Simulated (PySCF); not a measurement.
## A study: C₄H₅B, SMILES `B1C=CC=C1`

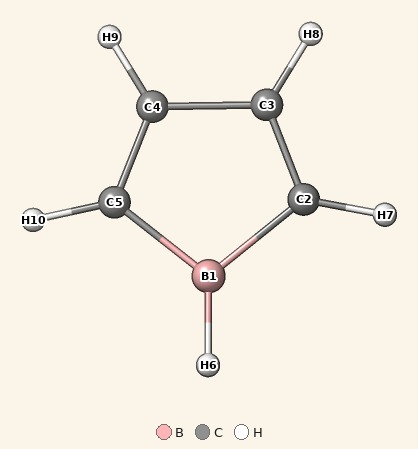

The molecule, with its atoms numbered as below. No frequency check shows the geometry to be a minimum.

Cartesian coordinates (Å):

```
B1       0.0033    1.3315    0.0000
C2      -1.2288    0.3484    0.0000
C3      -0.7457   -0.8976    0.0000
C4       0.7418   -0.9005    0.0000
C5       1.2298    0.3436    0.0000
H6       0.0064    2.4965    0.0000
H7      -2.2847    0.5661    0.0000
H8      -1.3101   -1.8176    0.0000
H9       1.3026   -1.8227    0.0000
H10      2.2865    0.5571    0.0000
```

Part 1: Magnetic shielding

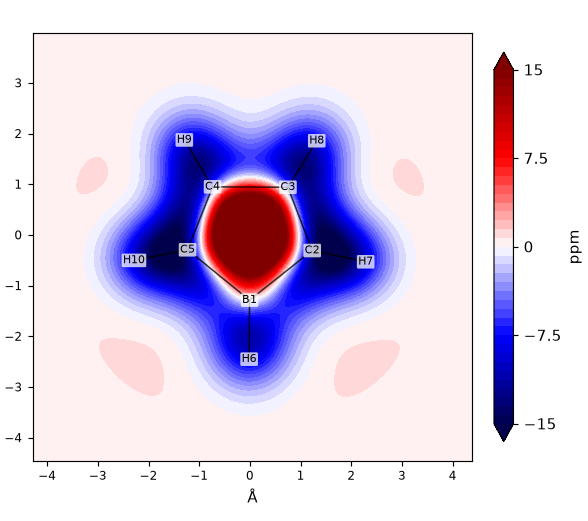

NICSzz (the component normal to the ring) 1.0 Å above the plane of the 5-membered ring B1/C2/C3/C4/C5; GIAO shieldings; atoms are projected onto the map; negative values mean shielding.

Method: B3LYP/6-311+G**; geometry: GFN2-xTB; program: PySCF. This is a single-reference result, which may miss multireference character in this system.

What does the map say about the ring?

Answer. It is strongly paratropic (antiaromatic): NICS(0) = +22.4, NICS(1) = +13.1, NICS(1)zz = +42.4 ppm.

Part 2: The π system

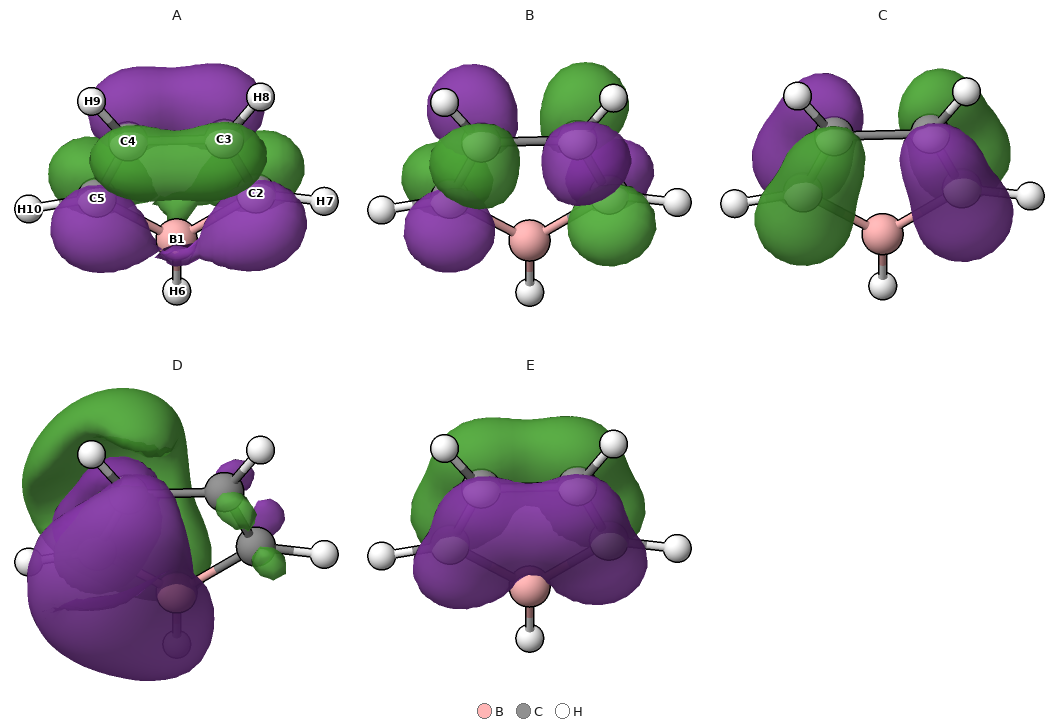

Natural orbitals of the π active space, CASSCF(4,5), singlet state, in random order.

PySCF calculation, 6-31G* basis, gas phase; geometry: GFN2-xTB.

Which orbitals are strongly, which singly and which weakly occupied?

Answer. Strongly: E (1.92), C (1.87). Weakly: A (0.13), B (0.07), D (0.00). Broadly, orbitals with more nodes between bonded atoms hold fewer electrons.

How multiconfigurational is the state?

Answer. The leading determinant weighs 0.90; the effective number of unpaired electrons, Σ n²(2−n)², is 0.15; the most occupied of the weakly occupied orbitals holds 0.13 e, as in an ordinary closed-shell π system. The active space lowers the energy by 1.64 eV against Hartree–Fock.

Where does the lowest triplet lie relative to the singlet, at this geometry and within this active space?

Answer. 1.57 eV above it by strongly contracted NEVPT2 (+1.88 eV by CASSCF); a small basis tends to put such gaps a few tenths of an eV too high. This is a vertical energy for π states alone; a state that uses lone pairs or σ orbitals may lie lower.

Part 3: Stretching a bond

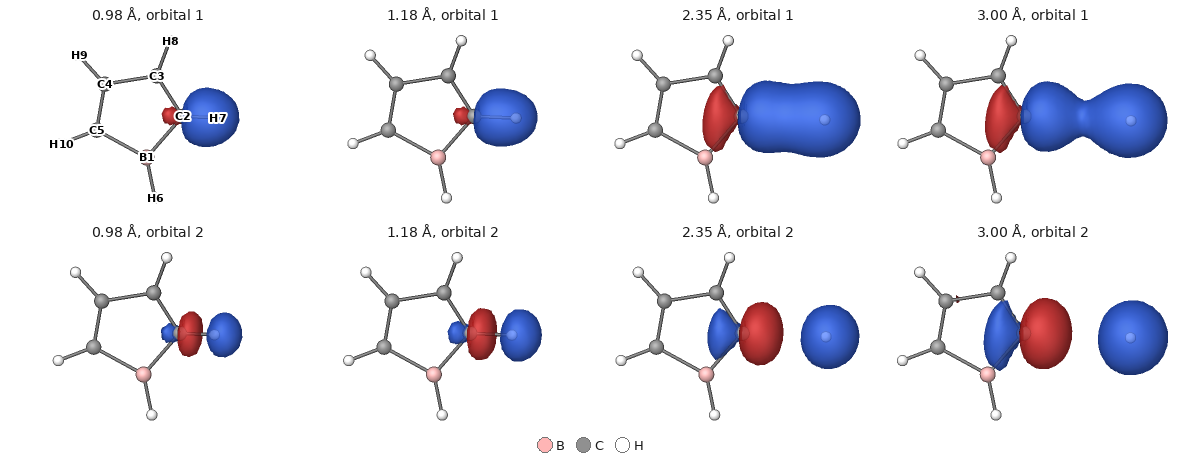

Rigid stretch of the C2–H7 bond. The two CASSCF(2,2) natural orbitals nearest half filling (orbital 1 the more occupied).

Method: def2-SVP basis; geometry: GFN2-xTB; program: PySCF.

How do the occupations change along the stretch?

Answer. 0.98 Å: 1.99 and 0.01; 1.18 Å: 1.98 and 0.02; 2.35 Å: 1.62 and 0.38; 3.00 Å: 1.29 and 0.71. At the longest distance computed (3.00 Å) they are 1.29 and 0.71, and the effective number of unpaired electrons is 1.7.

UHF's ⟨S²⟩ passes 1 along the scan (up to 1.80), so it also polarises electrons outside the stretched bond; its energy lowering isn't due to that bond alone.

UHF already breaks spin symmetry near equilibrium here (⟨S²⟩ = 0.72 at 1.07 Å), for reasons apart from this bond.

How much energy does the stretch cost?

Answer. By CASSCF, 4.6 eV from the lowest point of the scan (1.07 Å) to 3.00 Å; RHF gives 7.7 eV from its own lowest point. The fragments aren't relaxed and dynamic correlation is missing, so this isn't a bond dissociation energy.

Time and hardware: 3 timed runs behind this (inputs of 10 atoms) needed 37 s to 5.1 min of wall time each, on one thread of Arm Neoverse V2. The hosts were shared with other jobs.
